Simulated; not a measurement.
# CdSe monolayer: modes against uniaxial strain along the armchair direction, normal to a, with the width clamped, part 2 of 3

Wanted: the shifts of the zone-centre modes of CdSe monolayer with strain.

DFT PBEsol, scalar-relativistic, plane waves, PAW; PAW set soft_1.

So far: The starting structure; Bringing the structure to rest.

## (3) Tight relaxation

Phonons need small forces and stress, so the relaxation is finished with tight tolerances on 9×9×1 k points.

Input file input.yaml:

```yaml
crystal:
  lattice:
    - [4.36145681, 0.0, 0.0]
    - [-2.180728405, 3.777132395, 0.0]
    - [0.0, 0.0, 24.4]
  atoms:
    - { symbol: Cd, position: [0.3333333333, 0.6666666667, 0.4158831662] }
    - { symbol: Se, position: [0.6666666667, 0.3333333333, 0.403788965] }
  periodic: [true, true, false]
kpoints:
  mp_grid: { grid: [9, 9, 1] }
hamiltonian:
  xc: pbesol
  pseudopotentials: { kind: paw, paw: { folder: soft_1 }, xc_functional: pbe }
scf:
  occupations: { method: fixed }
output:
  forces: true
  stress: true
  eigenvalues: true
  write_density: true
  write_potential: true
  elf: true
  volumetric_format: npy
relax:
  adjacent_minimum: "off"
  f_tol: 0.001
  max_steps: 60
  cell: { stress_2d_tol: 0.002 }
```

Launch:

```sh
dft run input.yaml --threads 4 --pin off --max-ram 16384MiB --backend cpu --events-out ev --progress --plain --runs-dir out
```

Numbers of over 12 decimals in the logs are rounded to 6 here.

Log:

```text
[...]
Crystal: 2 atoms, lattice volume = 401.961 Å³
Basis set: ecut = 420 eV, 7935 PW (Γ), exchange–correlation on 60×60×360 points (8 copies of the dense FFT grid, shifted against one another)
Bands: 22, of which v1, the nominal top of the filled ones, is band 18 counted from 1 (17 counted from 0)
Symmetry: 6 space group operations
[...]
k-points: 12 of 81 (time reversal used)
[...]
° read free of the cell's end (the report's vacuum.weakly_bound_levels)
--- Relaxed structure (1 steps of the walk, 1 accepted, 1 SCFs on fresh bases) ---
[...]
cell:  # Å, volume = 401.9607 Å³
    - [4.361457, 0.0, 0.0]
    - [-2.180728, 3.777132, 0.0]
    - [0.0, 0.0, 24.4]
  atoms:
    - { symbol: Cd, position: [0.333333, 0.666667, 0.415883] }
    - { symbol: Se, position: [0.666667, 0.333333, 0.403788965] }
[key lines of the parts left out:]
SCF converged after 10 iterations
Free energy (F): -13608.841663 eV
Fermi energy:    -5.702262 eV
P = ½ c Tr σ = 0.0018 N/m
```

Elapsed: 10 s, on 4 threads of Arm Neoverse V1, shared host; peak memory 0.68 GiB; 37 s of CPU time.

Little changed from the start: no atom moved by 0.005 Å and no cell edge by 0.1 %.

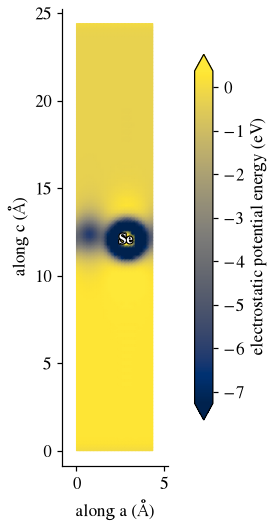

Electrostatic potential energy in the ac plane at fractional y = 0.333, with atoms of Se within 0.2 Å of it. With pseudopotentials it is smooth inside the atoms' cores, unlike the true potential.

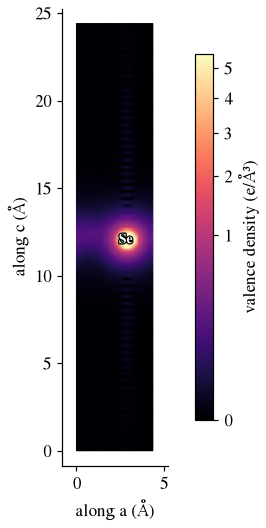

Valence density in the ac plane at fractional y = 0.333, with atoms of Se within 0.2 Å of it. It is the smooth field of the valence electrons, not physical close to the nuclei. The colour scale is stretched toward low values.

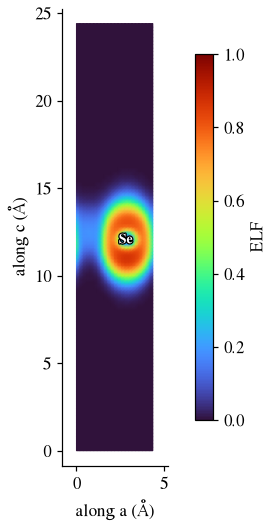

ELF in the ac plane at fractional y = 0.333, with atoms of Se within 0.2 Å of it. It is the smooth field of the valence electrons, not physical close to the nuclei.

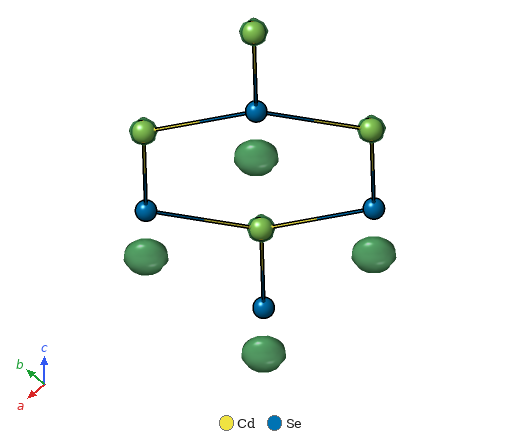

Surface of ELF = 0.85. 2×2×1 cells are drawn.

The largest force component left is 0.74 meV/Å, within the tolerances set.

## (4) Modes at rest

Phonons follow from the second derivative of the energy, found here by linear response.

The modes at rest are the reference of the series.

input.yaml, the sections that differ from step 3:

```yaml
output:
  eigenvalues: true
phonons:
  method: dfpt
# crystal, kpoints, hamiltonian, scf: as in step 3
# relax: removed
```

Log:

```text
[...]
Crystal: 2 atoms, lattice volume = 401.961 Å³
Basis set: ecut = 420 eV, 7935 PW (Γ), exchange–correlation on 60×60×360 points (8 copies of the dense FFT grid, shifted against one another)
Bands: 22, of which v1, the nominal top of the filled ones, is band 18 counted from 1 (17 counted from 0)
Symmetry: 6 space group operations
k-points: 25 of 81 (irreducible under 2 space group operations, time reversal used)
[...]
SCF iter   1: F=—  HF=-13609.418497 eV  |F-HF|=—  |Δ(HF+E_count)|=         —  Δρ=1.37e-2  dr2=1.80e0  ethr=3.10e-3  ⟨swp⟩=6.6  Hψ=2545  notcnv=0  defer=46
[...]
SCF iter  11: F=-13608.841663 eV  HF=-13608.841663 eV  |F-HF|=1.82e-12  |Δ(HF+E_count)|=    0.00e0  Δρ=1.10e-7  dr2=4.20e-11  ethr=1.00e-12  ⟨swp⟩=22.2  Hψ=5157  notcnv=0
SCF 1 converged in 11 iterations: F = -13608.841663 eV  dr2 = 4.20e-11
[...]
DFPT response loops at Γ: preconditioner auto → none (the input reference at scf.mixing.eps_inf says where Resta's filter doesn't serve); β = 0.50; Broyden in place of MSR1
SCF converged after 11 iterations
Free energy (F): -13608.841663 eV
[...]
Internal energy: -13608.841663 eV  (E = F + TS)
E sigma→0 (E₀):  -13608.841663 eV
Fermi energy:    -5.702262 eV
[...]
--- Band table (eV; the first three rows and the last of 25) ---
  k-point 0: bands = [... 14 lower, -12.9371, -7.0167, -5.7023, -5.7023, -4.4553, -0.9211 (-0.9227°), -0.0636, 0.1966]
  k-point 1: bands = [... 14 lower, -12.9247, -6.9879, -6.4847, -5.8849, -3.6824, -0.8395 (-0.8407°), -0.0068, 0.2903]
  k-point 2: bands = [... 14 lower, -12.8924, -7.8144, -6.5945, -6.3016, -2.8167, -0.8227 (-0.8227°), 0.0858, 0.4684]
  k-point 24: bands = [... 14 lower, -12.7903, -8.9817, -7.4276, -6.1077, -1.7583, -0.6974 (-0.6974°), 0.3703, 1.2094]
  ° read free of the cell's end (the report's vacuum.weakly_bound_levels)
--- Phonons (Γ-DFPT): 4 representative perturbations + reference, on 25 of 81 k-points (Σ response iterations 17) ---
  k mesh reduced under 2 symmetry operations, with k and −k counted as one. Each operation leaves every solved perturbation unchanged. A smaller set is not used because it would not reduce the number of displacements times k-points to solve
  ASR residual: 9.005e-5 → 0.000e0 eV/Å²; symmetrization residual: 6.647e-5 eV/Å²
  ASR residual per site (eV/Å²): 9.00e-5 1.16e-5
  Γ frequencies (cm⁻¹): 0.00 0.00 0.00 52.43 212.73 212.73
  non-analytic LO–TO correction: not included (Born effective charges unavailable; polar crystals: no LO–TO splitting at Γ)
```

The job ended after 35 s (4 threads; peak memory 1.2 GiB; 2.2 min of CPU time).

The column dr2 measures how far the density is from self-consistency, as an energy; F and HF (Harris–Foulkes) agree once it is small.

Numbers from this step:

- sum-rule residual before enforcement: 9.00e-5 eV/Å²
- point group: 3m
- highest optical mode at the zone centre (no LO-TO term): 212.7 cm⁻¹
- lowest optical zone-centre mode: 52.43 cm⁻¹

Without the LO-TO term. Patterns of degenerate modes are one choice out of their space. The modes at Γ (shares of kinetic energy by element, %):

```csv
mode,frequency (cm⁻¹),symmetry,Cd %,Se %
1,0.0,acoustic,59,41
2,0.0,acoustic,59,41
3,0.0,acoustic,59,41
4,52.4,A1,41,59
5,212.7,E,41,59
6,212.7,E,41,59
```

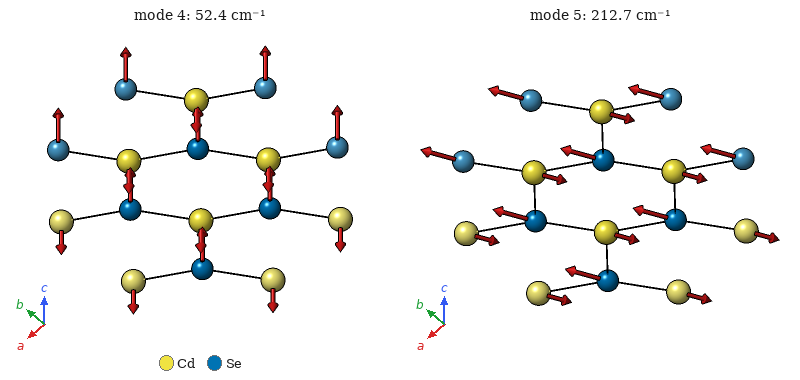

Displacement patterns of modes 4 and 5 at Γ; arrows are exaggerated. 2×2×1 cells are drawn. Some periodic images of atoms are drawn too.

Before it was imposed, the acoustic sum rule was missed by 9.0e-5 eV/Å². Small misses are needed for a sound result but don't prove that mesh and cutoff are converged. The lowest optical mode is real, 52.4 cm⁻¹.

## (5) Relaxation of a member: uniaxial strain of +5 % along the armchair direction, normal to a, with the width clamped

The cell takes a uniaxial strain of +5 % along the armchair direction, normal to a, with the width clamped. The cell is held, and the atoms relax in it.

input.yaml, the sections that differ from step 4:

```yaml
crystal:
  lattice:
    - [4.36145681, 0.0, 0.0]
    - [-2.180728405, 3.9659890145, 0.0]
    - [0.0, 0.0, 24.4]
  atoms:
    - { symbol: Cd, position: [0.3360267084, 0.6720534167, 0.4098330138] }
    - { symbol: Se, position: [0.6639732916, 0.3279465833, 0.4098391174] }
  periodic: [true, true, false]
scf:
  occupations: { method: gaussian, width: 0.02 }
output:
  forces: true
  stress: true
  eigenvalues: true
relax:
  adjacent_minimum: "off"
  f_tol: 0.001
  max_steps: 60
# kpoints, hamiltonian: as in step 4
# phonons: removed
```

Log:

```text
[...]
° read free of the cell's end (the report's vacuum.weakly_bound_levels)
--- Relaxed structure (3 steps of the walk, 3 accepted, 0 SCFs on fresh bases) ---
  F+E_penalty+E_count = -13608.79846705 eV   max|allowed force component| = 5.569e-6 eV/Å
  cell:  # Å, volume = 422.0588 Å³
    - [4.36145681, 0.0, 0.0]
    - [-2.180728405, 3.9659890145, 0.0]
    - [0.0, 0.0, 24.4]
  atoms:
    - { symbol: Cd, position: [0.336557, 0.673114, 0.409836] }
    - { symbol: Se, position: [0.663443, 0.326886, 0.409836] }
[key lines of the parts left out:]
SCF converged after 4 iterations
Free energy (F): -13608.798467 eV
Fermi energy:    -5.338130 eV
P = ½ c Tr σ = -1.2825 N/m
```

Elapsed: 20 s, on 4 threads; peak memory 0.78 GiB.

Hardly anything moved in the relaxation; the energy changed by under 0.2 meV an atom.

This step gave:

```yaml
gap_on_the_k_mesh: 0.8450 eV
area_per_atom: 8.649 Å²
```

The largest force component left is 0.0066 meV/Å.

## (6) Zone-centre modes of the member: uniaxial strain of +5 % along the armchair direction, normal to a, with the width clamped

The zone-centre modes follow for uniaxial strain of +5 % along the armchair direction, normal to a, with the width clamped.

input.yaml, the sections that differ from step 5:

```yaml
crystal:
  lattice:
    - [4.36145681, 0.0, 0.0]
    - [-2.180728405, 3.9659890145, 0.0]
    - [0.0, 0.0, 24.4]
  atoms:
    - { symbol: Cd, position: [0.3365570403, 0.6731140807, 0.4098360656] }
    - { symbol: Se, position: [0.6634429597, 0.3268859193, 0.4098360656] }
  periodic: [true, true, false]
scf:
  occupations: { method: fixed }
output:
  eigenvalues: true
phonons:
  method: dfpt
# kpoints, hamiltonian: as in step 5
# relax: removed
```

Log:

```text
Warning: crystal.symmetry: narrowed to the stabiliser of the run's FFT grids — unitary ops 4 → 2. A phonons.method: dfpt run fills in the rows of the dynamical matrix that it does not solve by its symmetry operations, which is exact only for operations that map its FFT grids onto themselves: filled in by any other, the frequencies could depend on the order in which like atoms are typed, or, by more than the grids' own error, on where the crystal sits among the grids' points. Excluded: 2 operations. The run can therefore solve more perturbations, solve them on more k-points, or both, and cost more. [rest of the remark cut]
[...]
Crystal: 2 atoms, lattice volume = 422.059 Å³
Basis set: ecut = 420 eV, 8311 PW (Γ), exchange–correlation on 64×64×360 points (8 copies of the dense FFT grid, shifted against one another)
Bands: 22, of which v1, the nominal top of the filled ones, is band 18 counted from 1 (17 counted from 0)
Symmetry: 4 space group operations
k-points: 25 of 81 (irreducible under 2 space group operations, time reversal used)
[...]
SCF iter   1: F=—  HF=-13609.398053 eV  |F-HF|=—  |Δ(HF+E_count)|=         —  Δρ=1.34e-2  dr2=1.81e0  ethr=3.10e-3  ⟨swp⟩=6.4  Hψ=2530  notcnv=0  defer=42
[...]
SCF iter  10: F=-13608.798467 eV  HF=-13608.798467 eV  |F-HF|=5.09e-11  |Δ(HF+E_count)|=  2.26e-10  Δρ=1.04e-7  dr2=2.32e-11  ethr=1.00e-12  ⟨swp⟩=23.6  Hψ=5198  notcnv=0
SCF 1 converged in 10 iterations: F = -13608.798467 eV  dr2 = 2.32e-11
[...]
SCF converged after 10 iterations
Free energy (F): -13608.798467 eV
[...]
Internal energy: -13608.798467 eV  (E = F + TS)
E sigma→0 (E₀):  -13608.798467 eV
Fermi energy:    -5.760663 eV
[...]
--- Band table (eV; the first three rows and the last of 25) ---
  k-point 0: bands = [... 14 lower, -13.0227, -6.8243, -6.0704, -5.7607, -4.9156, -0.5493 (-0.5512°), -0.4634, 0.4713]
  k-point 1: bands = [... 14 lower, -13.0177, -6.9061, -6.7400, -5.9182, -4.0879, -0.5633 (-0.5642°), -0.3460, 0.3125]
  k-point 2: bands = [... 14 lower, -13.0059, -8.0179, -6.5104, -6.2799, -3.0736, -0.7500 (-0.7500°), -0.1291, 0.3706]
  k-point 24: bands = [... 14 lower, -12.8890, -8.9448, -7.5303, -6.0312, -1.8744, -1.1657, -0.0028, 1.1354]
  ° read free of the cell's end (the report's vacuum.weakly_bound_levels)
[...]
ASR residual: 1.253e-4 → 0.000e0 eV/Å²; symmetrization residual: 6.045e-5 eV/Å²
  The last average, over the group as it would stand without the narrowing to the FFT grids, took up to 2.824e-5 eV/Å² of the zone centre's force constants
  ASR residual per site (eV/Å²): 5.93e-5 1.25e-4
  Γ frequencies (cm⁻¹): 0.00 0.00 0.00 20.86 190.55 191.61
[...]
```

The job ended after 49 s (4 threads; peak memory 1.3 GiB; 3.1 min of CPU time).

This step gave:

| Quantity | Value |
| --- | --- |
| gap on the k-mesh | 0.8451 eV |
| sum-rule residual before enforcement | 1.25e-4 eV/Å² |
| point group | mm2 |
| highest optical mode at the zone centre (no LO-TO term) | 191.6 cm⁻¹ |
| lowest optical zone-centre mode | 20.86 cm⁻¹ |

Without the LO-TO term. Patterns of degenerate modes are one choice out of their space. The modes at Γ (shares of kinetic energy by element, %):

```csv
mode,frequency (cm⁻¹),symmetry,Cd %,Se %
1,0.0,acoustic,59,41
2,0.0,acoustic,59,41
3,0.0,acoustic,59,41
4,20.9,B1,41,59
5,190.6,A1,41,59
6,191.6,B2,41,59
```

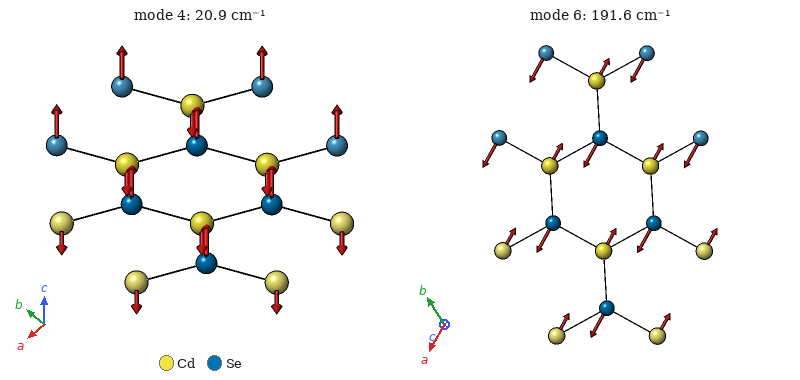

Displacement patterns of modes 4 and 6 at Γ; arrows are exaggerated. 2×2×1 cells are drawn. Some periodic images of atoms are drawn too.

The lowest optical mode is real, 20.9 cm⁻¹, and the highest lies at 191.6 cm⁻¹.

Between step 4 and this run (strain 5 %) the value for the highest optical mode at the zone centre (no LO-TO term) moves from 213 cm⁻¹ to 192 cm⁻¹ (-10 %).

## (7) A member of the series: uniaxial strain of -3 % along the armchair direction, normal to a, with the width clamped

The cell takes a uniaxial strain of -3 % along the armchair direction, normal to a, with the width clamped. The cell is held, and the atoms relax in it.

input.yaml, the sections that differ from step 6:

```yaml
crystal:
  lattice:
    - [4.36145681, 0.0, 0.0]
    - [-2.180728405, 3.6638184232, 0.0]
    - [0.0, 0.0, 24.4]
  atoms:
    - { symbol: Cd, position: [0.3316911804, 0.6633823608, 0.4176641088] }
    - { symbol: Se, position: [0.6683088196, 0.3366176392, 0.4020080224] }
  periodic: [true, true, false]
scf:
  occupations: { method: gaussian, width: 0.02 }
output:
  forces: true
  stress: true
  eigenvalues: true
relax:
  adjacent_minimum: "off"
  f_tol: 0.001
  max_steps: 60
# kpoints, hamiltonian: as in step 6
# phonons: removed
```

Log:

```text
[...]
Crystal: 2 atoms, lattice volume = 389.902 Å³
Basis set: ecut = 420 eV, 7615 PW (Γ), exchange–correlation on 60×60×360 points (8 copies of the dense FFT grid, shifted against one another)
Bands: 22, of which v1, the nominal top of the filled ones, is band 18 counted from 1 (17 counted from 0)
Symmetry: 2 space group operations
[...]
° read free of the cell's end (the report's vacuum.weakly_bound_levels)
--- Relaxed structure (4 steps of the walk, 4 accepted, 0 SCFs on fresh bases) ---
  F+E_penalty+E_count = -13608.82655878 eV   max|allowed force component| = 9.351e-5 eV/Å
  cell:  # Å, volume = 389.9019 Å³
    - [4.36145681, 0.0, 0.0]
    - [-2.180728405, 3.6638184232, 0.0]
    - [0.0, 0.0, 24.4]
  atoms:
    - { symbol: Cd, position: [0.330798, 0.661595, 0.418465] }
    - { symbol: Se, position: [0.669202, 0.338405, 0.401207] }
[key lines of the parts left out:]
SCF converged after 5 iterations
Free energy (F): -13608.826559 eV
Fermi energy:    -4.799398 eV
P = ½ c Tr σ = 0.7576 N/m
```

Run time: 24 s. Hardware: 4 threads; peak memory 0.75 GiB; 95 s of CPU time.

[end of part 2 of 3]

[Logs are printed without paths, hosts, clocks, repeated set-up lines and the standing remarks that a program may print on its own settings, such as how far it seeks lower states.]

[Hosts, paths, dates, database ids (printed as entryN), source tags and the programs' standing remarks are cut or masked in the printed files.]
